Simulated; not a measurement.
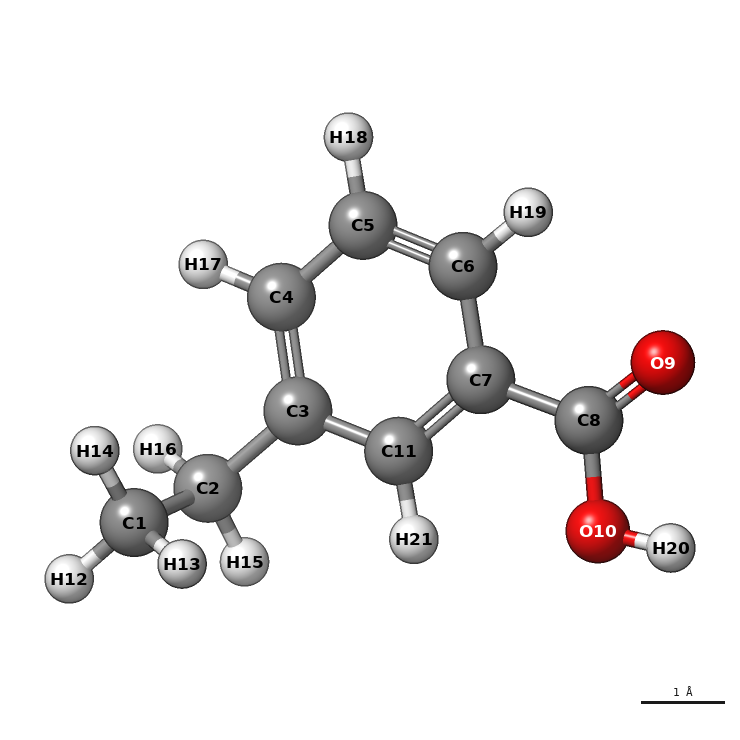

Numbered structure. The geometry was computed by an optimisation with PBE0-D4/def2-TZVP. No frequency run is at hand to confirm it as a minimum.

Give the bond lengths. Leave out bonds to hydrogen.

```csv
bond,length (Å),order
C1–C2,1.525,single
C2–C3,1.501,single
C3–C4,1.392,aromatic
C3–C11,1.389,aromatic
C4–C5,1.388,aromatic
C5–C6,1.383,aromatic
C6–C7,1.391,aromatic
C7–C8,1.479,single
C7–C11,1.391,aromatic
C8–O9,1.204,double
C8–O10,1.346,single
```

The PBE0-D4/def2-TZVP relaxation behind this (21 atoms in its input) took 29 s of wall time on one NVIDIA H100 GPU, with 4 threads of AMD EPYC 7R13. The host and GPU were shared, and the program was a development build.
